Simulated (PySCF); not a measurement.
The calculation's input:

```
{"job": {"kind": "nmr", "xc": "PBE0", "basis": "pcSseg-2"}, "charge": 0, "multiplicity": 1}
Cl     2.164489     1.940711    -0.691420
C      0.866179     0.901445    -0.260505
C     -0.246313     1.265644     0.363952
C     -1.176789     0.098707     0.505442
C     -0.288147    -1.110967     0.156685
C      0.892212    -0.544636    -0.646576
H     -0.477545     2.273392     0.682814
H     -2.020760     0.199570    -0.188535
H     -1.607726     0.020018     1.507150
H     -0.828426    -1.890432    -0.381468
H      0.089597    -1.553913     1.080781
H      0.752080    -0.642161    -1.729602
H      1.844652    -1.022018    -0.405794
```

Launched as:

```sh
OMP_NUM_THREADS=1 python probes_run.py task.json out
```

Geometry: PBE0-D3(BJ)/def2-TZVP.

Theory: PySCF, PBE0/pcSseg-2, SCF density, gas phase, non-relativistic.

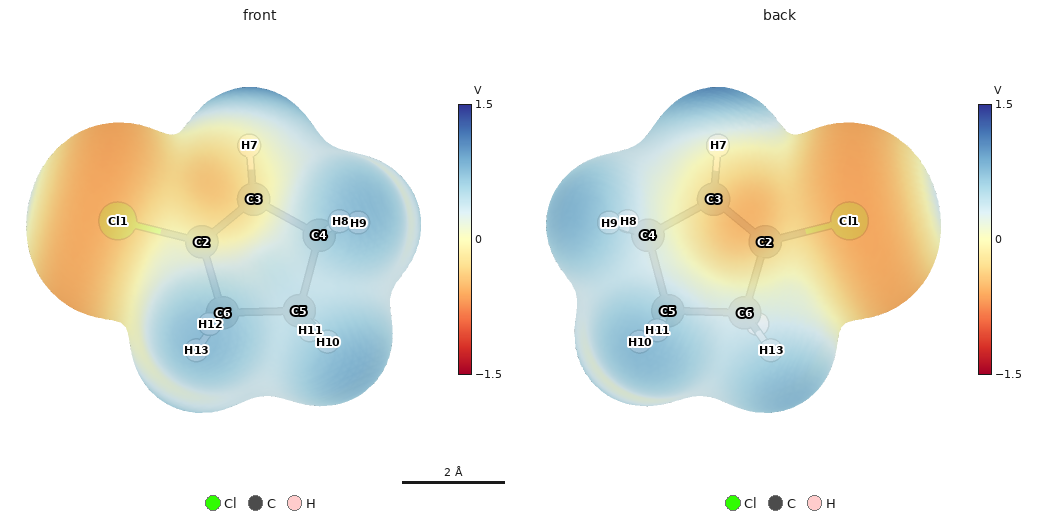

C5H7Cl (SMILES ClC1=CCCC1). The molecular electrostatic potential painted on the density surface at 0.002 e/bohr³, seen from the front and from behind; the colour scale runs from red (negative) to blue (positive).

> Where is the surface potential most negative and most positive?

The most negative region (about −0.6 V) lies over Cl1, the most positive (about +1.0 V) over H7. Cl1 shows a σ-hole: about +0.3 V at the tip opposite its bond, against about −0.6 V on its flanks.

A run of the PBE0/pcSseg-2 NMR shielding calculation behind this (13 atoms in its input) needed 88 s on one thread of Arm Neoverse N1, with a peak memory of 1.3 GiB. The host was shared, so the time is rough.
